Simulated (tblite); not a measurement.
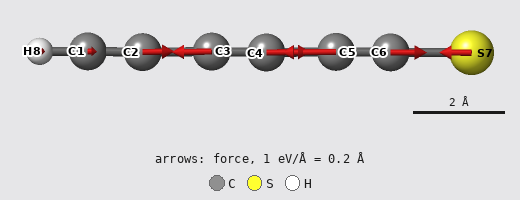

Starting geometry of C6HS (multiplicity 2) with the computed forces as red arrows. The picture is a ball-and-stick view, seen face on.

These are results of GFN2-xTB geometry optimisation, gas phase in tblite 0.8.0, not measurements. 

Is this structure relaxed? If not, where do the atoms go?

It isn't relaxed: the largest force vector, on C5, is 6.05 eV/Å. The final displacements follow the starting forces only in part (cosine between the two patterns 0.48). The largest move after the best rigid fit is that of S7, 0.35 Å. By element the largest moves are S 0.35 Å, H 0.22 Å, C 0.20 Å. Near-neighbour distances that change, for instance: C4–C5 1.540 → 1.315 Å, C6–S7 1.792 → 1.591 Å, C2–C3 1.527 → 1.336 Å, C5–C6 1.205 → 1.245 Å. The energy falls by 1.821 eV in 12 geometry steps. The run took 0.07 s on 1 thread of Arm Neoverse V1, on a shared host.
